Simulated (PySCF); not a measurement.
**PbO (SMILES [O][Pb]) at TPSS/def2-TZVP (core potential)**

Aim: the vertical ionisation energy of PbO at TPSS/def2-TZVP (core potential), from 2 runs. Input form: a Python script.

The calculation is run with PySCF 2.14.0.

1 further run of the same task is left out (set aside as unsound or not needed). Runs told in other sessions of the task aren't counted.

## 1. The structure to begin with

PbO: 2 atoms, total charge 0, spin state singlet. SMILES: `[O][Pb]`. Geometry: the measured bond length.

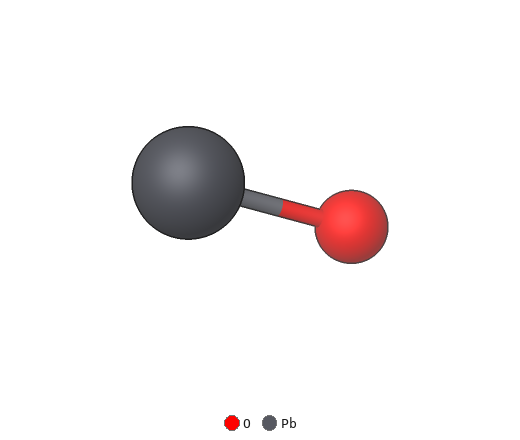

Viewed from a chosen angle; oxygen red, lead dark grey.

## 2. A single-point energy at TPSS/def2-TZVP (core potential)

run.py

```python
from pyscf import gto, dft

mol = gto.M(
    atom=[
    ('O', (0.000000, 0.000000, 0.000000)),
    ('Pb', (0.000000, 0.000000, 1.921813)),
],
    basis='def2-tzvp',
    verbose=3,
    max_memory=1860,
    ecp={'Pb': 'def2-svp'},
    charge=0,
)

mf = dft.RKS(mol, xc='tpss')
mf.conv_tol = 1e-10
mf.grids.level = 5
mf.kernel()
if not mf.converged:
    mf = mf.newton().run(mf.mo_coeff, mf.mo_occ)

etot = mf.e_tot
print(f'total energy: {etot:.8f} hartree')
```

Run with:

```
$ OMP_NUM_THREADS=1 python run.py
```

Log:

```text
converged SCF energy = -268.073742194537
total energy: -268.07374219 hartree
```

It took 14 s on 1 thread of Arm Neoverse V1, shared host; peak memory 0.42 GiB.

## 3. The doublet cation

start.xyz

```xyz
2

O      0.000000     0.000000     0.000000
Pb     0.000000     0.000000     1.921813
```

run.py

```python
from pyscf import gto, dft

system = gto.M(
    atom='start.xyz',
    verbose=3,
    max_memory=1860,
    ecp={'Pb': 'def2-svp'},
    charge=1,
    spin=1,
    basis='def2-tzvp',
)

myscf = dft.UKS(system)
myscf.xc = 'tpss'
myscf.conv_tol = 1e-10
myscf.grids.level = 5
myscf.kernel()
if not myscf.converged:
    myscf = myscf.newton().run(myscf.mo_coeff, myscf.mo_occ)

energy = myscf.e_tot
print(f'total energy: {energy:.8f} hartree')
```

Run with:

```
$ OMP_NUM_THREADS=1 python run.py
```

Log:

```text
WARN: HOMO -0.746462241889506 >= LUMO -0.746462241889504

WARN: HOMO -0.382836330700696 >= LUMO -0.382364359725133

converged SCF energy = -267.731839417696  <S^2> = 0.75472302  2S+1 = 2.0047175
total energy: -267.73183942 hartree
```

It took 25 s on 1 thread of Arm Neoverse V1, shared host; peak memory 0.43 GiB.

## 4. What came out

At TPSS/def2-TZVP (core potential):

| quantity | value |
| --- | --- |
| singlet PbO: total energy | -268.07374 Eh |
| singlet PbO: dipole moment | 4.34 D |
| singlet PbO: HOMO energy | -6.11 eV |
| singlet PbO: LUMO energy | -2.76 eV |
| singlet PbO: HOMO–LUMO gap | 3.35 eV |
| doublet cation: total energy | -267.73184 Eh |
| doublet cation: HOMO energy (highest over α and β) | -13.52 eV |
| doublet cation: LUMO energy (lowest over α and β) | -12.53 eV |
| doublet cation: ⟨S²⟩ | 0.755 |
| vertical ionisation energy (to the doublet cation) | 9.304 eV |

In words: The vertical ionisation energy comes to 9.30 eV (898 kJ/mol). −ε(HOMO) before ionisation, 6.11 eV, is 3.19 eV below this ionisation energy.
